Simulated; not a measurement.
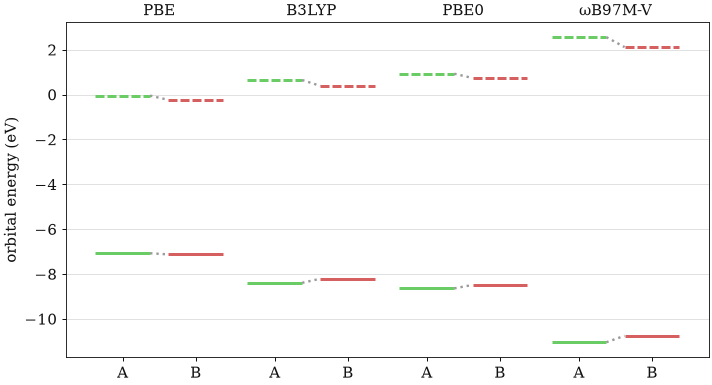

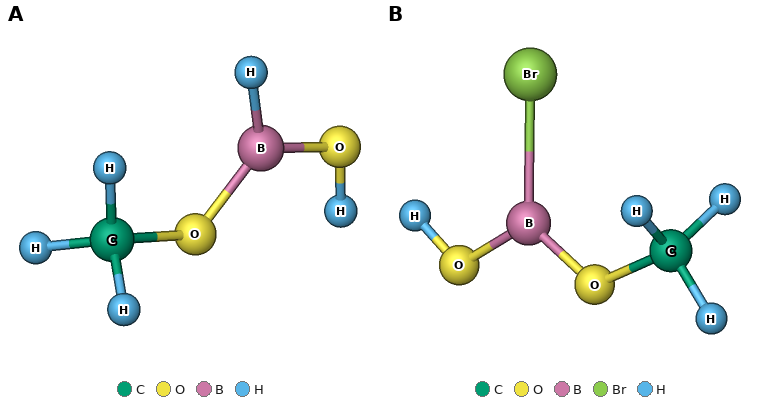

One change: A, CH₅BO₂ (SMILES COBO), becomes B, CH₄BBrO₂ (SMILES COB(O)Br). H on B is replaced by Br. HOMO (solid) and LUMO (dashed) computed in def2-TZVPP at PBE0-D4/def2-TZVP geometries, both minima by their frequencies, gas phase. Empty levels above zero depend strongly on the basis.

**What does the change do to HOMO and LUMO?**

PBE: the HOMO falls by 0.05 eV, the LUMO falls by 0.19 eV, and the separation goes from 7.03 to 6.89 eV. B3LYP: the HOMO rises by 0.19 eV, the LUMO falls by 0.26 eV, and the separation goes from 9.04 to 8.59 eV. PBE0: the HOMO rises by 0.15 eV, the LUMO falls by 0.19 eV, and the separation goes from 9.57 to 9.23 eV. ωB97M-V: the HOMO rises by 0.29 eV, the LUMO falls by 0.44 eV, and the separation goes from 13.60 to 12.87 eV.

**Do the functionals agree on the effect?**

Not on every direction; the HOMO shift lies between −0.05 and 0.29 eV and the LUMO shift between −0.44 and −0.19 eV, while the separations themselves differ by up to 6.6 eV between functionals.

Note: one conformer of each flexible molecule.
